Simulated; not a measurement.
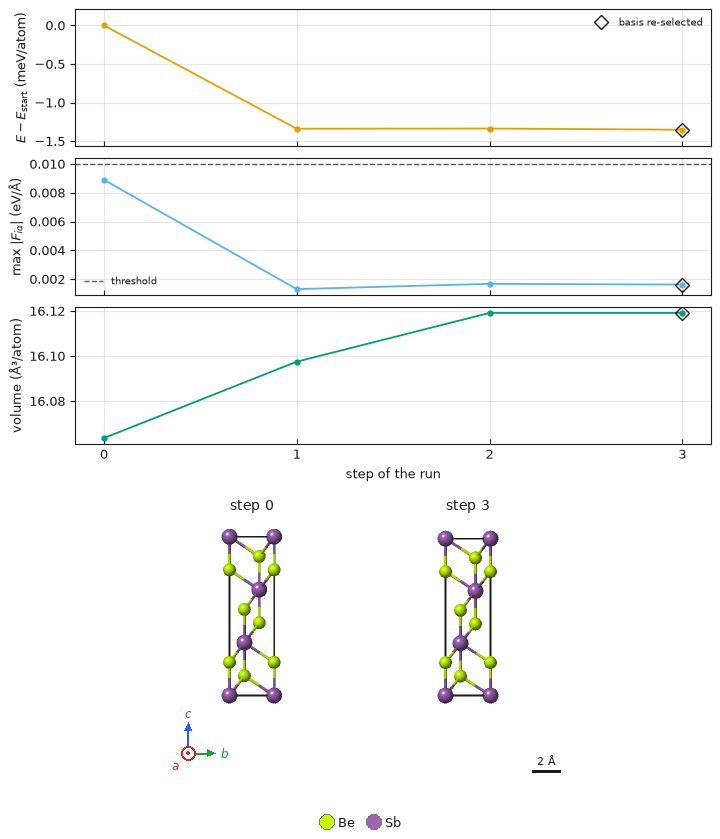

First and last geometry of a relaxation of crystalline Be$_{2}$Sb (a generated structure, set up in R-3m), with the history of the run. The picture is a ball-and-stick view of the conventional cell (3 times the calculation's cell), seen along the a axis. Lengths and directions refer to the drawn axes.

These are results of an electronic-structure code, DFT PBE, scalar-relativistic, plane waves, PAW, not measurements.

The input:
```yaml
crystal:
  lattice:
    - [1.8911813657, 1.0918740706, 3.8896188827]
    - [-1.8911813657, 1.0918740706, 3.8896188827]
    - [0.0, -2.1837481412, 3.8896188827]
  atoms:
    - { symbol: Be, position: [0.2088939935, 0.2088939935, 0.2088939935] }
    - { symbol: Be, position: [0.7911060065, 0.7911060065, 0.7911060065] }
    - { symbol: Sb, position: [0.0, 0.0, 0.0] }
basis:
  ecutwfc: 420
kpoints:
  mp_grid: { grid: [15, 15, 15] }
hamiltonian:
  xc: pbe
scf:
  occupations: { method: gaussian, width: 0.1 }
output:
  forces: true
  stress: true
  eigenvalues: true
relax:
  adjacent_minimum: "off"
  f_tol: 0.01
  max_steps: 80
  cell: { stress_tol: 0.05 }
```

Command:
```bash
dft run input.yaml --threads 1 --pin off --max-ram 2048MiB --backend cpu --events-out ev --progress --plain --runs-dir out
```

What do the curves and the structures tell?

It converged. The largest moves relative to the cell, 0.013 Å, are those of Be1 and Be2. Be1 goes along +c. Sb stays in place. Cell: a = b 3.782 → 3.813 Å (+0.8 %), c 11.669 → 11.523 Å (−1.2 %). Volume +0.3 %. Among the contacts that change: Be1–Sb3 2.438 → 2.420 Å. The space group stays R-3m (No. 166). The energy falls by 1.4 meV per atom in 2 accepted moves (3 points after the start). The largest force component goes from 0.0089 to 0.0016 eV/Å. The pressure goes from −0.09 to −0.02 GPa. The SCF was repeated once at an unchanged geometry on a basis and grid sized afresh for the cell, which shifted the energy by less than 0.05 meV per atom at most. Cost: 58 s on 1 thread of Arm Neoverse V1, with other jobs on the host, peak memory 0.5 GiB.
